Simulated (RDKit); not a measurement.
# One shape, several levels: C3H4ClF (SMILES C/C(Cl)=C/F)

Aim: a comparison of 3 runs (MMFF94, UFF, extended Hückel) of C3H4ClF. Input form: a Python script.

The results are computed with RDKit 2026.09.1.

1 further run of the same task is left out (set aside as unsound or not needed).

## 1. The structure to begin with

The species is C3H4ClF (9 atoms), meant as a singlet with charge 0. SMILES: `C/C(Cl)=C/F`. The coordinates come from a GFN2-xTB relaxation.

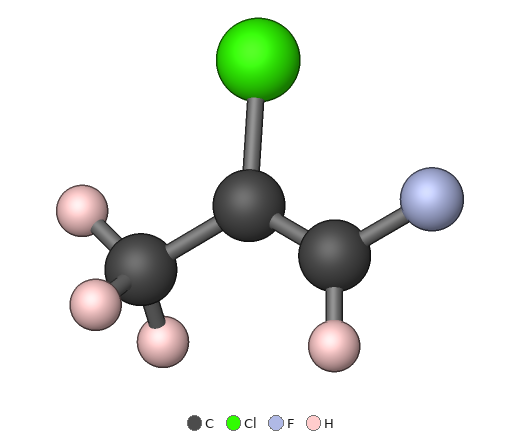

The structure, seen from a chosen angle (carbon dark grey, chlorine green, fluorine light blue, hydrogen pink).

## 2. A single-point energy at MMFF94 (run 1)

Contents of mol.sdf:

```

     RDKit          3D

  9  8  0  0  0  0  0  0  0  0999 V2000
   -0.1930   -1.0700   -0.4470 C   0  0  0  0  0  0  0  0  0  0  0  0
    0.4297    0.1607    0.1343 C   0  0  0  0  0  0  0  0  0  0  0  0
    2.1375    0.1089    0.4058 Cl  0  0  0  0  0  0  0  0  0  0  0  0
   -0.2676    1.2466    0.4367 C   0  0  0  0  0  0  0  0  0  0  0  0
    0.2803    2.3536    0.9593 F   0  0  0  0  0  0  0  0  0  0  0  0
   -0.9285   -1.4850    0.2395 H   0  0  0  0  0  0  0  0  0  0  0  0
    0.5685   -1.8204   -0.6355 H   0  0  0  0  0  0  0  0  0  0  0  0
   -0.6937   -0.8370   -1.3846 H   0  0  0  0  0  0  0  0  0  0  0  0
   -1.3332    1.3426    0.2914 H   0  0  0  0  0  0  0  0  0  0  0  0
  2  1  1  0
  3  2  1  0
  4  2  2  0
  5  4  1  0
  6  1  1  0
  7  1  1  0
  8  1  1  0
  9  4  1  0
M  END
$$$$
```

Contents of ff.py:

```python
import json
import numpy as np
from rdkit import Chem
from rdkit.Chem import AllChem

mol = Chem.MolFromMolFile("mol.sdf", removeHs=False)
symbols = [a.GetSymbol() for a in mol.GetAtoms()]
start = mol.GetConformer().GetPositions().copy()

props = AllChem.MMFFGetMoleculeProperties(mol, mmffVariant="MMFF94")
ff = AllChem.MMFFGetMoleculeForceField(mol, props)
e = ff.CalcEnergy()
g = np.array(ff.CalcGrad()).reshape(-1, 3)
print(f"MMFF94 energy {e:.5f} kcal/mol, gradient norm {np.linalg.norm(g):.4f} kcal/mol/angstrom")
print("atom  type  charge   gradient")
for i, a in enumerate(symbols):
    print(f"{a:<2}{i + 1:<3} {props.GetMMFFAtomType(i):4d} {props.GetMMFFPartialCharge(i):8.4f}  " + " ".join(f"{c:9.4f}" for c in g[i]))
names = ["Bond", "Angle", "StretchBend", "Oop", "Torsion", "VdW", "Ele"]
terms = []
for name in names:
    for other in names:
        getattr(props, f"SetMMFF{other}Term")(other == name)
    terms.append(AllChem.MMFFGetMoleculeForceField(mol, props).CalcEnergy())
    print(f"{name:<12} {terms[-1]:11.5f} kcal/mol")
json.dump(dict(symbols=symbols, start=start.tolist(), energy=e, gradient=g.tolist(), charges_other=[props.GetMMFFPartialCharge(i) for i in range(len(symbols))], atom_types=[str(props.GetMMFFAtomType(i)) for i in range(len(symbols))], energy_term_names=names, energy_terms=terms), open("results.json", "w"))
```

Run with:

```console
$ python ff.py
```

The log of the run:

```text
MMFF94 energy 4.76503 kcal/mol, gradient norm 21.9582 kcal/mol/angstrom
atom  type  charge   gradient
C 1      1   0.1382    -5.0824   -8.7475   -4.3840
C 2      2   0.0018    -7.2646    8.3485    1.5561
Cl3     12  -0.1400     1.0847    0.3453    0.2777
C 4      2  -0.0005     8.6980   -1.5385    1.1995
F 5     11  -0.1495     0.0293   -3.2050   -1.2142
H 6      5   0.0000     1.9750    2.8787   -3.2243
H 7      5   0.0000    -0.9696    7.3548    3.0313
H 8      5   0.0000     0.9195   -0.1574    4.7996
H 9      5   0.1500     0.6101   -5.2789   -2.0417
Bond             0.20714 kcal/mol
Angle            0.89649 kcal/mol
StretchBend     -0.06288 kcal/mol
Oop              0.00002 kcal/mol
Torsion          0.13606 kcal/mol
VdW              2.78898 kcal/mol
Ele              0.79922 kcal/mol
```

Run time: 0.24 s. Hardware: 1 thread of AMD EPYC 7R43 (Zen 3), shared host.

## 3. The energy at UFF (run 2)

mol.sdf is that of step 2.

Contents of run.py:

```python
import json
import numpy as np
from rdkit import Chem
from rdkit.Chem import AllChem

molecule = Chem.MolFromMolFile("mol.sdf", removeHs=False)
symbols = [a.GetSymbol() for a in molecule.GetAtoms()]
start = molecule.GetConformer().GetPositions().copy()

ff = AllChem.UFFGetMoleculeForceField(molecule)
e = ff.CalcEnergy()
g = np.array(ff.CalcGrad()).reshape(-1, 3)
print(f"UFF energy {e:.5f} kcal/mol, gradient norm {np.linalg.norm(g):.4f} kcal/mol/angstrom")
json.dump(dict(symbols=symbols, start=start.tolist(), energy=e, gradient=g.tolist()), open("results.json", "w"))
```

Run with:

```console
$ python run.py
```

The log of the run:

```text
UFF energy 4.25276 kcal/mol, gradient norm 61.3258 kcal/mol/angstrom
```

Wall time 0.22 s (1 thread of AMD EPYC 7R43 (Zen 3), shared host).

## 4. The charge distribution at extended Hückel (run 3)

Contents of mol.xyz:

```xyz
9

C     -0.193020    -1.069980    -0.447040
C      0.429680     0.160730     0.134340
Cl     2.137540     0.108860     0.405850
C     -0.267560     1.246620     0.436680
F      0.280310     2.353640     0.959300
H     -0.928530    -1.484960     0.239540
H      0.568480    -1.820420    -0.635500
H     -0.693740    -0.837040    -1.384590
H     -1.333150     1.342560     0.291410
```

Contents of run.py:

```python
import json
import numpy as np
from rdkit import Chem
from rdkit.Chem import AllChem
from rdkit.Chem import rdDetermineBonds
from rdkit.Chem import rdEHTTools

m = Chem.MolFromXYZFile("mol.xyz")
symbols = [a.GetSymbol() for a in m.GetAtoms()]
start = m.GetConformer().GetPositions().copy()

ok, res = rdEHTTools.RunMol(m, keepOverlapAndHamiltonianMatrices=True)
if not ok:
    raise RuntimeError("the extended Hueckel run failed")
eps = np.array(res.GetOrbitalEnergies())
nel = res.numElectrons
homo = (nel + 1) // 2 - 1
print(f"{res.numOrbitals} orbitals, {nel} valence electrons, sum of one-electron energies {res.totalEnergy:.4f} eV")
for i in range(max(0, homo - 8), min(len(eps), homo + 4)):
    print(f"{i + 1:4d} {eps[i]:10.4f} eV", "(HOMO)" if i == homo else "(LUMO)" if i == homo + 1 else "")
q = np.array(res.GetAtomicCharges())
print("Mulliken charges:", " ".join(f"{a}{i + 1}={c:+.3f}" for i, (a, c) in enumerate(zip(symbols, q))))
op = res.GetReducedOverlapPopulationMatrix()
pairs = [(k, i, op[i * (i + 1) // 2 + k]) for i in range(len(symbols)) for k in range(i) if abs(op[i * (i + 1) // 2 + k]) > 0.1]
print("reduced overlap populations above 0.1")
for k, i, p in pairs:
    print(f"  {symbols[k]}{k + 1}-{symbols[i]}{i + 1} {p:7.3f}")
json.dump(dict(symbols=symbols, start=start.tolist(), energy=res.totalEnergy * 23.060548, homo=eps[homo], lumo=eps[homo + 1] if homo + 1 < len(eps) else None, orbital_energies=eps.round(4).tolist(), charges_mulliken=q.tolist(), bond_orders=[[k + 1, i + 1, round(p, 4)] for k, i, p in pairs], nel=nel), open("results.json", "w"))
```

Run with:

```console
$ python run.py
```

The log of the run:

```text
24 orbitals, 30 valence electrons, sum of one-electron energies -583.2324 eV
   7   -18.3191 eV
   8   -17.2360 eV
   9   -15.8168 eV
  10   -15.7192 eV
  11   -14.8145 eV
  12   -14.6494 eV
  13   -14.0077 eV
  14   -12.9515 eV
  15   -11.8468 eV (HOMO)
  16    -6.9729 eV (LUMO)
  17     3.2052 eV
  18     5.6559 eV
Mulliken charges: C1=-0.073 C2=+0.262 Cl3=-0.100 C4=+0.358 F5=-0.558 H6=+0.031 H7=+0.021 H8=+0.030 H9=+0.030
reduced overlap populations above 0.1
  C1-C2   0.785
  C1-Cl3  -0.101
  C2-Cl3   0.725
  C2-C4   1.314
  Cl3-C4  -0.130
  C4-F5   0.484
  C1-H6   0.785
  C1-H7   0.799
  C1-H8   0.786
  C4-H9   0.804
```

Wall time 0.22 s (1 thread of AMD EPYC 7R43 (Zen 3), shared host).

Atomic charges (e):

| atom | Mulliken |
| --- | --- |
| C1 | -0.073 |
| C2 | +0.262 |
| Cl3 | -0.100 |
| C4 | +0.358 |
| F5 | -0.558 |
| H6 | +0.031 |
| H7 | +0.021 |
| H8 | +0.030 |
| H9 | +0.030 |

## 5. The series

| run | level | task | energy (Eh) | largest force (eV/Å) | wall time |
| --- | --- | --- | --- | --- | --- |
| 1 | MMFF94 | energy | 0.007594 | 0.485 | 0.24 s |
| 2 | UFF | energy | 0.006777 | 1.456 | 0.22 s |
| 3 | extended Hückel | properties | -21.433394 | – | 0.22 s |

## 6. Summary of results

```
                      quantity         value
run 3: sum of orbital energies  -21.43339 Eh
            run 3: HOMO energy     -11.85 eV
            run 3: LUMO energy      -6.97 eV
          run 3: HOMO–LUMO gap       4.87 eV
```

What this shows: Force-field and semi-empirical energies have zeros of their own, so their totals don't compare. All runs together took 0.68 s, the longest 0.24 s.
